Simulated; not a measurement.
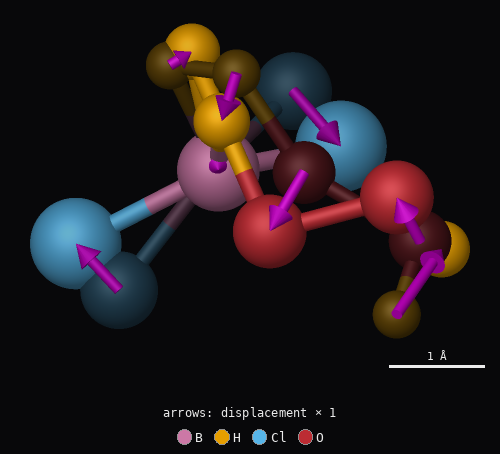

This is a constrained relaxation of BH$_{3}$O$_{2}$Cl$_{2}$. The starting structure is drawn faded, the final one solid; purple arrows show the displacements, at their true length. The two geometries are superimposed by the best rigid fit.

A ball-and-stick model, seen from a free direction.

The reaction that was planned forms B1–O6, H2–H5 and breaks B1–H2, H5–O6 (atoms numbered from 1 in input order).

Computed with RKS PBE0-D4/def2-SVP. Set-up: held fixed: the distance between atoms 1 (B) and 6 (O), the distance between atoms 2 (H) and 5 (H), the distance between atoms 1 (B) and 2 (H), the distance between atoms 5 (H) and 6 (O), counting from 1; force threshold 0.08 eV/Å; at most 120 steps.

> Which element moves most?

Hydrogen: up to 1.20 Å, against 0.84 Å for chlorine.

> What happened in the run?

The optimiser took 20 steps. The largest move after the best rigid fit is that of an H atom, 1.20 Å. Largest moves by element: H 1.20 Å, Cl 0.84 Å, O 0.75 Å, B 0.19 Å. Some distances before and after: B–H 1.927 → 1.471 Å, B–Cl 1.710 → 1.754 Å, O–O 1.436 → 1.415 Å. Bond angles that change, for instance: O–O–H 104.1° → 102.1°. Among other motions, groups turn about O–O by about 115°. The run took of the order of 80 core-seconds on a shared host.
